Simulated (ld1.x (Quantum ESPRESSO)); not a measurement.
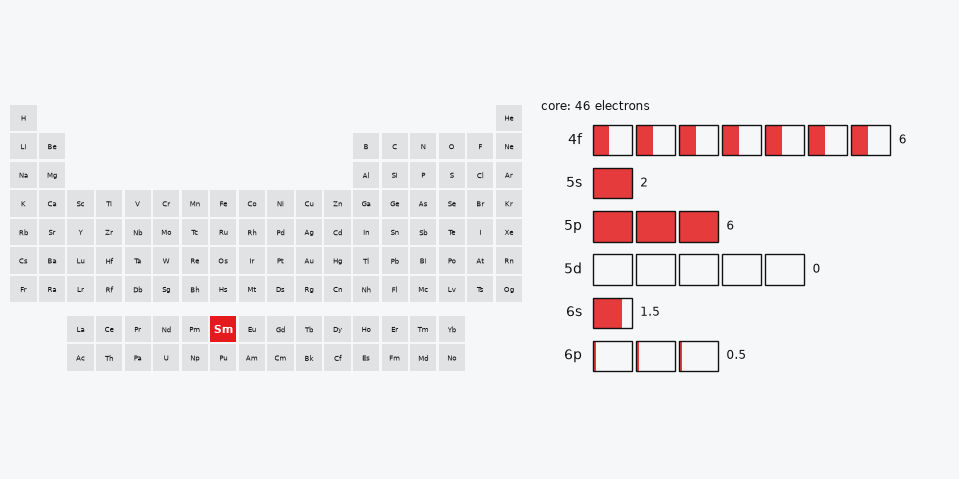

Left, the place of samarium in the periodic table; right, the valence shells of the reference configuration: a box for each of the 2l + 1 orbitals, shaded by the share of the shell that is filled, with the electron count at the right.

**Pseudopotential generation for Sm (part 1 of 2)**

System: samarium (Sm, Z = 62), core [Kr] 4d10, reference valence 4f6 5s2 5p6 5d0 6s1.5 6p0.5, valence charge 16.
Method: PAW potential, LDA (PZ), scalar-relativistic, made with ld1.x (Quantum ESPRESSO) 7.5.

## The input
```
 &input
   title='Sm', zed=62., rel=1, dft='PZ', iswitch=3,
   config='[Xe] 4f6 5d0 6s1.5 6p0.5',
   nld=4, rlderiv=4.10, eminld=-5.0, emaxld=5.0, deld=0.02
 /
 &inputp
   pseudotype=3, lpaw=.true., tm=.true., lloc=-1, rcloc=2.40,
   nlcc=.true.,
   which_augfun='PSQ', rmatch_augfun_nc=.true.,
   file_pseudopw='Sm.UPF', file_wfcaegen='ae.wfc', file_wfcncgen='nc.wfc', file_beta='beta', file_chi='chi', file_wfcusgen='us.wfc'
 /
8
5S  1  0   2.00   0.00  1.80  2.15  0.0
6S  2  0   1.50   0.00  1.80  2.15  0.0
5P  2  1   6.00   0.00  2.55  3.10  0.0
6P  3  1   0.50   0.00  2.55  3.10  0.0
5D  3  2   0.00   0.00  3.00  3.80  0.0
5D  3  2   0.00   3.65  3.00  3.80  0.0
4F  4  3   6.00   0.00  1.00  1.10  0.0
4F  4  3   0.00   0.10  1.00  1.10  0.0
 &test
   configts(1)='4f6 5s2 5p6 5d0 6s1.5 6p0.5'
 /
```

## Input of the test run
```
 &input
   title='Sm', zed=62., rel=1, dft='PZ', iswitch=2,
   config='[Xe] 4f6 5d0 6s1.5 6p0.5'
 /
 &test
   file_pseudo='Sm.UPF', nconf=10,
   configts(1)='4f6 5s2 5p6 5d0 6s1.5 6p0.5',
   configts(2)='4f6 5s2 5p6 5d0 6s2 6p0',
   configts(3)='4f6 5s2 5p6 5d0 6s1 6p0',
   configts(4)='4f6 5s2 5p6 5d0 6s0 6p0',
   configts(5)='4f6 5s2 5p6 5d0 6s1 6p1',
   configts(6)='4f7 5s2 5p6 5d0 6s0 6p0',
   configts(7)='4f5 5s2 5p6 5d0 6s2 6p0',
   configts(8)='4f6 5s2 5p6 5d0 6s1.5 6p0',
   configts(9)='4f6 5s2 5p6 5d0 6s1.5 6p0.5', lsdts(9)=1,
   configts(10)='4f6 5s2 5p6 5d0 6s2 6p0', lsdts(10)=1
 /
```

Hardware: 1 CPU thread, shared host.

Command:
```bash
ld1.x < Sm.in > Sm.out
```

## Output
```
     Program LD1 v.7.5
     --------------------------- All-electron run ----------------------------

     Sm
     scalar relativistic calculation

     atomic number is 62.00
     dft =PZ   lsd =0 sic =0 latt =0  beta=0.20 tr2=1.0E-14
     Exchange-correlation= PZ
                           (   1   1   0   0   0   0   0)
     mesh =1259 r(mesh) =  99.27220 a.u. xmin = -7.00 dx = 0.01250
     1 Ry =  13.60569312 eV, c = 137.03599908

     n l     nl                  e(Ry)          e(Ha)          e(eV)
     1 0     1S 1( 2.00)     -3427.6532     -1713.8266    -46635.5975
     2 0     2S 1( 2.00)      -560.2313      -280.1156     -7622.3345
     2 1     2P 1( 6.00)      -499.9734      -249.9867     -6802.4843
     3 0     3S 1( 2.00)      -122.7421       -61.3711     -1669.9918
     3 1     3P 1( 6.00)      -103.9051       -51.9525     -1413.7006
     4 0     4S 1( 2.00)       -24.3909       -12.1954      -331.8546
     4 1     4P 1( 6.00)       -18.1966        -9.0983      -247.5768
     3 2     3D 1(10.00)       -78.3453       -39.1726     -1065.9418
     5 0     5S 1( 2.00)        -3.2389        -1.6195       -44.0677
     5 1     5P 1( 6.00)        -1.7634        -0.8817       -23.9926
     4 2     4D 1(10.00)        -9.5056        -4.7528      -129.3308
     4 3     4F 1( 6.00)        -0.2444        -0.1222        -3.3250
     5 2     5D 1( 0.00)        -0.1726        -0.0863        -2.3480
     6 0     6S 1( 1.50)        -0.3025        -0.1512        -4.1157
     6 1     6P 1( 0.50)        -0.1157        -0.0578        -1.5741

     final scf error:  1.7E-15 reached in  34 iterations

     Etot =  -20839.906515 Ry,  -10419.953258 Ha, -283541.372756 eV

     Ekin =   22272.763061 Ry,   11136.381530 Ha,  303036.379204 eV
     Encl =  -50745.602879 Ry,  -25372.801439 Ha, -690429.100109 eV
     Eh   =    8088.917806 Ry,    4044.458903 Ha,  110055.333361 eV
     Exc  =    -455.984503 Ry,    -227.992251 Ha,   -6203.985213 eV

     normalization and overlap integrals

     s(1S/1S) =  1.000000  <r> =   0.0228  <r2> =    0.0007  r(max) =   0.0144
     s(2S/2S) =  1.000000  <r> =   0.0971  <r2> =    0.0111  r(max) =   0.0819
     s(2P/2P) =  1.000000  <r> =   0.0855  <r2> =    0.0089  r(max) =   0.0662
     s(3S/3S) =  1.000000  <r> =   0.2552  <r2> =    0.0744  r(max) =   0.2341
     s(3P/3P) =  1.000000  <r> =   0.2535  <r2> =    0.0745  r(max) =   0.2283
     s(4S/4S) =  1.000000  <r> =   0.5795  <r2> =    0.3791  r(max) =   0.5408
     s(4P/4P) =  1.000000  <r> =   0.6136  <r2> =    0.4284  r(max) =   0.5615
     s(3D/3D) =  1.000000  <r> =   0.2311  <r2> =    0.0628  r(max) =   0.1869
     s(5S/5S) =  1.000000  <r> =   1.4084  <r2> =    2.2344  r(max) =   1.2654
     s(5P/5P) =  1.000000  <r> =   1.6614  <r2> =    3.1443  r(max) =   1.4339
     s(4D/4D) =  1.000000  <r> =   0.6711  <r2> =    0.5229  r(max) =   0.5903
     s(4F/4F) =  1.000000  <r> =   1.0144  <r2> =    1.4473  r(max) =   0.6129
     s(5D/5D) =  1.000000  <r> =   3.1828  <r2> =   12.6129  r(max) =   2.1660
     s(6S/6S) =  1.000000  <r> =   4.2089  <r2> =   20.1396  r(max) =   3.5711
     s(6P/6P) =  1.000000  <r> =   5.8772  <r2> =   39.6164  r(max) =   4.8811

     ------------------------ End of All-electron run ------------------------

     --------------------- Generating PAW atomic setup --------------------

      Generating local potential from pseudized AE potential:
      Matching radius rcloc =   2.4000

      Local pseudo, rcloc= 2.394 Estimated cut-off energy=     4.33 Ry

      Computing core charge for nlcc:

       r > 0.90 : true rho core
       r < 0.90 : rho core = a sin(br)/r    a=  30.87  b=   2.95

      Integrated core pseudo-charge :  12.39
      Wfc-us  5S rcutus= 2.166  Estimated cut-off energy=    11.61 Ry
      Wfc-us  6S rcutus= 2.166  Estimated cut-off energy=    23.12 Ry
      Wfc-us  5P rcutus= 3.074  Estimated cut-off energy=     9.27 Ry
      Wfc-us  6P rcutus= 3.074  Estimated cut-off energy=    17.42 Ry
      Wfc-us  5D rcutus= 3.754  Estimated cut-off energy=     8.18 Ry
      Wfc-us  5D rcutus= 3.754  Estimated cut-off energy=    12.97 Ry
      Wfc-us  4F rcutus= 1.103  Estimated cut-off energy=   128.75 Ry
      Wfc-us  4F rcutus= 1.103  Estimated cut-off energy=   130.63 Ry

     Required augmentation: PSQ   radius:    3.800000

     Q pseudized with Bessel functions
     Expected ecutrho=     603.6662 due to l1=  2   l2=  3

     Estimated PAW energy = -589.302103 Ryd

     The PAW screened D coefficients
     3.58927     1.57930     0.00000     0.00000     0.00000     0.00000
     0.00000     0.00000
     1.57930     0.59503     0.00000     0.00000     0.00000     0.00000
     0.00000     0.00000
     0.00000     0.00000    -0.83843     0.50527     0.00000     0.00000
     0.00000     0.00000
     0.00000     0.00000     0.50527     0.27541     0.00000     0.00000
     0.00000     0.00000
     0.00000     0.00000     0.00000     0.00000    -0.09692     0.06081
     0.00000     0.00000
     0.00000     0.00000     0.00000     0.00000     0.06081     0.52362
     0.00000     0.00000
     0.00000     0.00000     0.00000     0.00000     0.00000     0.00000
    -7.89830    -4.70415
     0.00000     0.00000     0.00000     0.00000     0.00000     0.00000
    -4.70415    -2.80734

     The PAW descreened D coefficients (US)
    -0.88887    -0.48620     0.00000     0.00000     0.00000     0.00000
     0.00000     0.00000
    -0.48620    -0.52191     0.00000     0.00000     0.00000     0.00000
     0.00000     0.00000
     0.00000     0.00000     1.82876    -0.20588     0.00000     0.00000
     0.00000     0.00000
     0.00000     0.00000    -0.20588    -1.95704     0.00000     0.00000
     0.00000     0.00000
     0.00000     0.00000     0.00000     0.00000     0.58433     1.33475
     0.00000     0.00000
     0.00000     0.00000     0.00000     0.00000     1.33475     1.86674
     0.00000     0.00000
     0.00000     0.00000     0.00000     0.00000     0.00000     0.00000
    -4.46816    -2.57570
     0.00000     0.00000     0.00000     0.00000     0.00000     0.00000
    -2.57570    -1.48776

     ------------------- End of pseudopotential generation -------------------

     --------------------------- All-electron run ----------------------------

     Sm
     scalar relativistic calculation

     atomic number is 62.00
     dft = SLA  PZ   NOGX NOGC   lsd =0 sic =0 latt =0  beta=0.20 tr2=1.0E-14
     Exchange-correlation=  SLA  PZ   NOGX NOGC
                           (   1   1   0   0   0   0   0)
     mesh =1259 r(mesh) =  99.27220 a.u. xmin = -7.00 dx = 0.01250
     1 Ry =  13.60569312 eV, c = 137.03599908

     n l     nl                  e(Ry)          e(Ha)          e(eV)
     1 0     1S 1( 2.00)     -3427.6532     -1713.8266    -46635.5975
     2 0     2S 1( 2.00)      -560.2313      -280.1156     -7622.3345
     2 1     2P 1( 6.00)      -499.9734      -249.9867     -6802.4843
     3 0     3S 1( 2.00)      -122.7421       -61.3711     -1669.9918
     3 1     3P 1( 6.00)      -103.9051       -51.9525     -1413.7006
     4 0     4S 1( 2.00)       -24.3909       -12.1954      -331.8546
     4 1     4P 1( 6.00)       -18.1966        -9.0983      -247.5768
     3 2     3D 1(10.00)       -78.3453       -39.1726     -1065.9418
     5 0     5S 1( 2.00)        -3.2389        -1.6195       -44.0677
     5 1     5P 1( 6.00)        -1.7634        -0.8817       -23.9926
     4 2     4D 1(10.00)        -9.5056        -4.7528      -129.3308
     4 3     4F 1( 6.00)        -0.2444        -0.1222        -3.3250
     5 2     5D 1( 0.00)        -0.1726        -0.0863        -2.3480
     6 0     6S 1( 1.50)        -0.3025        -0.1512        -4.1157
     6 1     6P 1( 0.50)        -0.1157        -0.0578        -1.5741

     final scf error:  1.7E-15 reached in  34 iterations

     Etot =  -20839.906515 Ry,  -10419.953258 Ha, -283541.372756 eV

     Ekin =   22272.763061 Ry,   11136.381530 Ha,  303036.379204 eV
     Encl =  -50745.602879 Ry,  -25372.801439 Ha, -690429.100109 eV
     Eh   =    8088.917806 Ry,    4044.458903 Ha,  110055.333361 eV
     Exc  =    -455.984503 Ry,    -227.992251 Ha,   -6203.985213 eV

     normalization and overlap integrals

     s(1S/1S) =  1.000000  <r> =   0.0228  <r2> =    0.0007  r(max) =   0.0144
     s(2S/2S) =  1.000000  <r> =   0.0971  <r2> =    0.0111  r(max) =   0.0819
     s(2P/2P) =  1.000000  <r> =   0.0855  <r2> =    0.0089  r(max) =   0.0662
     s(3S/3S) =  1.000000  <r> =   0.2552  <r2> =    0.0744  r(max) =   0.2341
     s(3P/3P) =  1.000000  <r> =   0.2535  <r2> =    0.0745  r(max) =   0.2283
     s(4S/4S) =  1.000000  <r> =   0.5795  <r2> =    0.3791  r(max) =   0.5408
     s(4P/4P) =  1.000000  <r> =   0.6136  <r2> =    0.4284  r(max) =   0.5615
     s(3D/3D) =  1.000000  <r> =   0.2311  <r2> =    0.0628  r(max) =   0.1869
     s(5S/5S) =  1.000000  <r> =   1.4084  <r2> =    2.2344  r(max) =   1.2654
     s(5P/5P) =  1.000000  <r> =   1.6614  <r2> =    3.1443  r(max) =   1.4339
     s(4D/4D) =  1.000000  <r> =   0.6711  <r2> =    0.5229  r(max) =   0.5903
     s(4F/4F) =  1.000000  <r> =   1.0144  <r2> =    1.4473  r(max) =   0.6129
     s(5D/5D) =  1.000000  <r> =   3.1828  <r2> =   12.6129  r(max) =   2.1660
     s(6S/6S) =  1.000000  <r> =   4.2089  <r2> =   20.1396  r(max) =   3.5711
     s(6P/6P) =  1.000000  <r> =   5.8772  <r2> =   39.6164  r(max) =   4.8811

     ------------------------ End of All-electron run ------------------------

     Computing logarithmic derivative in   4.12322
     Computing logarithmic derivative in   4.12322
     Computing the partial wave expansion
     R is outside the sphere for l=    0 j= 0.00
     R is outside the sphere for l=    0 j= 0.00
     R is outside the sphere for l=    1 j= 0.00
     R is outside the sphere for l=    1 j= 0.00
     R is outside the sphere for l=    2 j= 0.00
     R is outside the sphere for l=    2 j= 0.00
     R is outside the sphere for l=    3 j= 0.00
     R is outside the sphere for l=    3 j= 0.00

     ---------------------- Testing the pseudopotential ----------------------

     Sm
     scalar relativistic calculation

     atomic number is 62.00   valence charge is 16.00
     dft = SLA  PZ   NOGX NOGC   lsd =0 sic =0 latt =0  beta=0.20 tr2=1.0E-14
     mesh =1259 r(mesh) =  99.27220 xmin = -7.00 dx = 0.01250

     n l     nl             e AE (Ry)        e PS (Ry)    De AE-PS (Ry)
     4 3     4F   1( 6.00)       -0.24438       -0.24443        0.00004
     1 0     5S   1( 2.00)       -3.23892       -3.23895        0.00004
     2 1     5P   1( 6.00)       -1.76342       -1.76346        0.00003
     3 2     5D   1( 0.00)       -0.17257       -0.17259        0.00002
     2 0     6S   1( 1.50)       -0.30250       -0.30251        0.00001
     3 1     6P   1( 0.50)       -0.11569       -0.11570        0.00001

     eps = 4.9E-15  iter =  8

     Etot =  -20839.906515 Ry,  -10419.953258 Ha, -283541.372756 eV
     Etotps =  -589.302105 Ry,    -294.651052 Ha,   -8017.863591 eV

     Ekin =     317.182076 Ry,     158.591038 Ha,    4315.481989 eV
     Encl =    -598.759664 Ry,    -299.379832 Ha,   -8146.540244 eV
     Ehrt =     148.259935 Ry,      74.129967 Ha,    2017.179177 eV
     Ecxc =    -455.984451 Ry,    -227.992226 Ha,   -6203.984512 eV
     (Ecc =     -27.495097 Ry,     -13.747549 Ha,    -374.089855 eV)

     ---------------------- End of pseudopotential test ----------------------
```

## Output of the test run (extracts)
```
     ---------------------- Testing the pseudopotential ----------------------

     Sm
     scalar relativistic calculation

     atomic number is 62.00   valence charge is 16.00
     dft =SLA  PZ   NOGX NOGC   lsd =0 sic =0 latt =0  beta=0.20 tr2=1.0E-14
     mesh =1259 r(mesh) =  99.27220 xmin = -7.00 dx = 0.01250

     n l     nl             e AE (Ry)        e PS (Ry)    De AE-PS (Ry)
     4 3     4F   1( 6.00)       -0.24438       -0.24443        0.00004
     1 0     5S   1( 2.00)       -3.23892       -3.23895        0.00004
     2 1     5P   1( 6.00)       -1.76342       -1.76346        0.00003
     3 2     5D   1( 0.00)       -0.17257       -0.17259        0.00002
     2 0     6S   1( 1.50)       -0.30250       -0.30251        0.00001
     3 1     6P   1( 0.50)       -0.11569       -0.11570        0.00001

     eps = 4.9E-15  iter =  8

     Etot =  -20839.906515 Ry,  -10419.953258 Ha, -283541.372756 eV
     Etotps =  -589.302105 Ry,    -294.651052 Ha,   -8017.863591 eV

     Ekin =     317.182076 Ry,     158.591038 Ha,    4315.481989 eV
     Encl =    -598.759664 Ry,    -299.379832 Ha,   -8146.540245 eV
     Ehrt =     148.259935 Ry,      74.129967 Ha,    2017.179177 eV
     Ecxc =    -455.984451 Ry,    -227.992226 Ha,   -6203.984512 eV
     (Ecc =     -27.495097 Ry,     -13.747549 Ha,    -374.089855 eV)

     ---------------------- End of pseudopotential test ----------------------

     ---------------------- Testing the pseudopotential ----------------------

     Sm
     scalar relativistic calculation

     atomic number is 62.00   valence charge is 16.00
     dft =SLA  PZ   NOGX NOGC   lsd =0 sic =0 latt =0  beta=0.20 tr2=1.0E-14
     mesh =1259 r(mesh) =  99.27220 xmin = -7.00 dx = 0.01250

     n l     nl             e AE (Ry)        e PS (Ry)    De AE-PS (Ry)
     4 3     4F   1( 6.00)       -0.19585       -0.19651        0.00066
     1 0     5S   1( 2.00)       -3.18881       -3.18998        0.00117
     2 1     5P   1( 6.00)       -1.71389       -1.71490        0.00102
     3 2     5D   1( 0.00)       -0.13495       -0.13525        0.00030
     2 0     6S   1( 2.00)       -0.27386       -0.27390        0.00004
     3 1     6P   1( 0.00)       -0.09236       -0.09236        0.00000

     eps = 3.4E-15  iter = 14

     Etot =  -20839.998457 Ry,  -10419.999229 Ha, -283542.623691 eV
     Etotps =  -589.394088 Ry,    -294.697044 Ha,   -8019.115094 eV
     dEtot_ae =      -0.091942 Ry
     dEtot_ps =      -0.091984 Ry,   Delta E=       0.000042 Ry

     Ekin =     317.627211 Ry,     158.813606 Ha,    4321.538363 eV
     Encl =    -599.997789 Ry,    -299.998894 Ha,   -8163.385785 eV
     Ehrt =     149.005843 Ry,      74.502922 Ha,    2027.327779 eV
     Ecxc =    -456.029354 Ry,    -228.014677 Ha,   -6204.595452 eV
     (Ecc =     -27.495097 Ry,     -13.747549 Ha,    -374.089855 eV)
```

(Continued in part 2.) Outcome of the run: generated, but the overlap operator is not positive, so unusable.

Timing: the run behind this took 2.4 s of wall time on one thread (processor not recorded).
